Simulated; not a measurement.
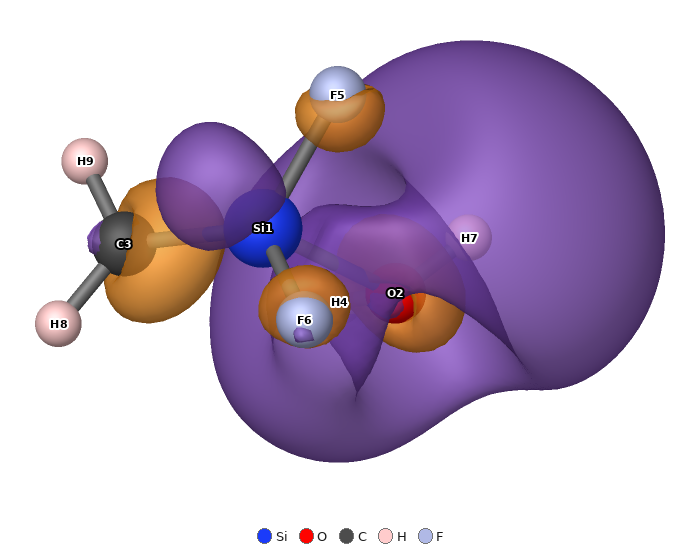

The picture shows: CH$_{4}$F$_{2}$OSi. The LUMO at ±0.08 Å⁻³ᐟ² (orange and purple are the two phases), seen from one side.

The product side of a reaction path; geometry: PBE0-D4/def2-TZVP.

Theory: RKS PBE0-D4/def2-TZVPP.

Input

```
crystal:
  periodic: [false, false, false]
  atoms:
    - {symbol: Si, position_ang: [-0.643707, 0.008971, 0.309396]}
    - {symbol: O, position_ang: [1.153321, 0.404218, 0.924974]}
    - {symbol: C, position_ang: [-0.391124, -0.720098, -1.200941]}
    - {symbol: H, position_ang: [1.598750, 0.159934, 0.089639]}
    - {symbol: F, position_ang: [-1.102233, 1.522485, 0.500125]}
    - {symbol: F, position_ang: [-1.050005, -0.759135, 1.631690]}
    - {symbol: H, position_ang: [1.365612, 1.315357, 1.170499]}
    - {symbol: H, position_ang: [-0.447262, -1.795169, -1.316151]}
    - {symbol: H, position_ang: [-0.483352, -0.136663, -2.109231]}
basis:
  gaussian: {orbitals: def2-TZVPP}
hamiltonian: {xc: pbe0, dispersion: d4}
output: {orbitals: {seedname: orbitals}}
```

Run with:

```sh
dft run in.yaml --threads 4 --pin off --events-out ev --progress --plain --max-ram 9574MiB
```

Where does this orbital lie, and at what energy?

By Hirshfeld shares it lies mainly on H7 (about 40 %), H4 (about 20 %), O2 (about 20 %) and Si1 (about 15 %). Its energy is −0.42 eV.

Timing: the PBE0-D4/def2-TZVPP run behind this (9 atoms in its input) took 1.9 s of wall time on 4 threads of Arm Neoverse V2. The host was shared, and the program was a development build.
